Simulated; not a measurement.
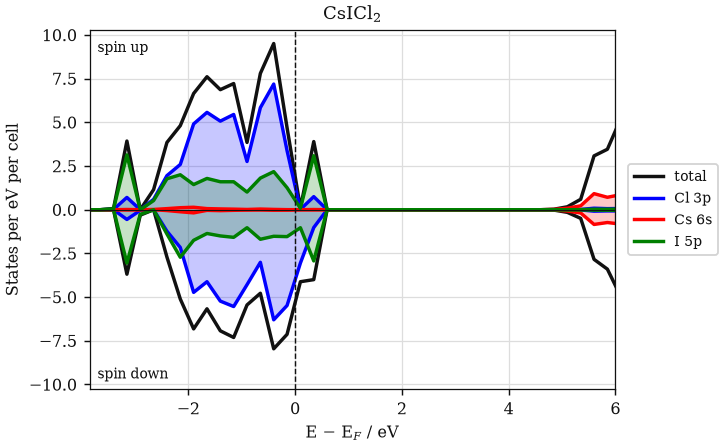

Density of states. Energies are counted from the Fermi level. The partial curves are projected on Löwdin-orthogonalised atomic shells; they sum to less than the total at higher energies, where shells without a projector contribute. Spin-down states are drawn negative.

System: CsICl2 (defect cell), 8 atoms in the cell, cell charge −1 e.

Level of theory: DFT with PBE, PAW plane waves, spin-polarised, 3×3×3 k mesh.

> What is the density of states at the Fermi level?

It is a metal. The density of states at the Fermi level isn't well fixed here: it changes fast, and within 0.3 eV it runs from 4.2 to 15 per eV and cell.

> Is the cell magnetic? Give the net moment.

The two spin channels differ: the cell has a net moment of 1.0 μB, with spin up in the majority.

The atoms aren't at rest in this cell (largest force 1.0 eV/Å), so the relaxed material can differ. The cell carries a charge of -1 e on a uniform background.

Time and hardware: the run behind this (8 atoms in its input) took 62 s (wall time) on one thread (processor not recorded). The program was a development build.
